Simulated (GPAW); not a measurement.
## H-GaAs-H chair monolayer: dipole along the normal against field, fitted and tested on a withheld row

System: H-GaAs-H chair monolayer, 2 H, 1 As and 1 Ga in the cell. Cell as run: a = 4.099, b = 4.099, c = 21.906 Å, angles 90.0, 90.0, 120.0°, 4 atoms. From the study “H-GaAs-H chair monolayer in an electric field”.

Method: GPAW, PAW setups; layer in a repeated cell with vacuum, relaxation of atoms and in-plane cell; induced dipole against applied field (GPAW 26.7.0). Settings shared by all rows: cutoff 500 eV. The levels nearest the Fermi level on the mesh lie 1.65 eV apart, so the slab is gapped there: the smearing puts the Fermi level inside the gap, and from either face the ionisation energy is the work function plus 0.84 eV. Both are Kohn-Sham levels on the mesh, and semilocal gaps are too small, so the affinity tends to come out too large and the ionisation energy too small. The relaxation of atoms and cell ran in a fully periodic cell without the dipole layer, so the atoms of this polar layer felt a small spurious field. The layer's cell and atoms come from the relaxation; spin-orbit coupling and temperature are left out.

Computed values, one withheld:

| field (V/Å) | dipole along the normal (e·Å) |
| --- | --- |
| -0.2 | -0.1649 |
| -0.1 | ? |
| -0.05 | -0.1189 |
| 0 | -0.1038 |
| 0.05 | -0.0883 |
| 0.1 | -0.0729 |
| 0.2 | -0.0422 |
| 0.3 | -0.0115 |

**Question.** What dipole along the normal should the row at field = -0.1 V/Å hold? Fit a suitable law to the other rows.

**Law.** In a weak field the induced dipole is proportional to the field, so the points should lie on a straight line whose intercept is the permanent dipole. In symbols, p = c0 + c1 F, with dipole along the normal in e·Å.

**Fit.** Least squares on 7 rows: the means are 0.0571429 for F and -0.0860714 for the value; the sums about the means are Sxx = 0.162143 and Sxy = 0.0497586. So c1 = Sxy/Sxx = 0.306881 and c0 = -0.0860714 − c1 × 0.0571429 = -0.103607.

| field (V/Å) | computed | fit | computed − fit |
| --- | --- | --- | --- |
| -0.2 | -0.1649 | -0.16498 | 0.00008 |
| -0.05 | -0.1189 | -0.11895 | 0.00005 |
| 0 | -0.1038 | -0.10361 | -0.00019 |
| 0.05 | -0.0883 | -0.08826 | -0.00004 |
| 0.1 | -0.0729 | -0.07292 | 0.00002 |
| 0.2 | -0.0422 | -0.04223 | 0.00003 |
| 0.3 | -0.0115 | -0.01154 | 0.00004 |

The slope, 0.307 e Å²/V, is the response of the cell; times 14.40 eV Å it is a polarisability volume α of 4.42 Å³. Over the cell's area of 14.55 Å², 4πα/A = 3.82 Å, which in a slab model is d (1 − 1/ε).

**Prediction.** At field = -0.1 V/Å the law predicts -0.13430 e·Å. The computed value is -0.1342 e·Å, 0.00010 above the prediction (0.1 % of it). The row lies between fitted rows, so this is an interpolation. The miss is about equal to the rms residual of the fit, 0.00009.

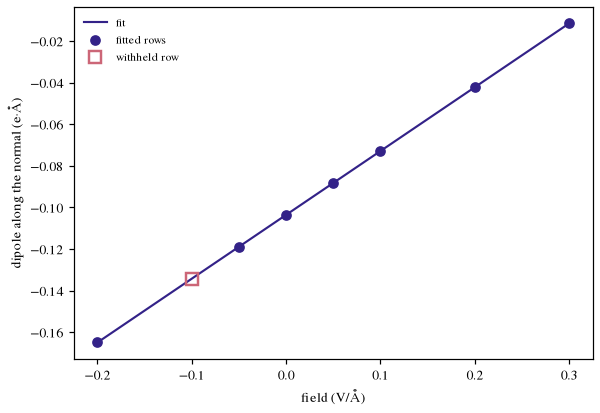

The rows, the fitted law and the withheld row.

Measured cost of this study's runs, whether or not they are used above (GPAW, whole script, PBE, GaAsH2, 4 atoms, k-mesh 9×9, cutoff 500 eV): 8 runs, 21 to 64 s each, on 1 thread of Arm Neoverse V1, shared host.

[Hosts, paths, dates, database ids (printed as entryN), source tags and the programs' standing remarks are cut or masked in the printed files.]
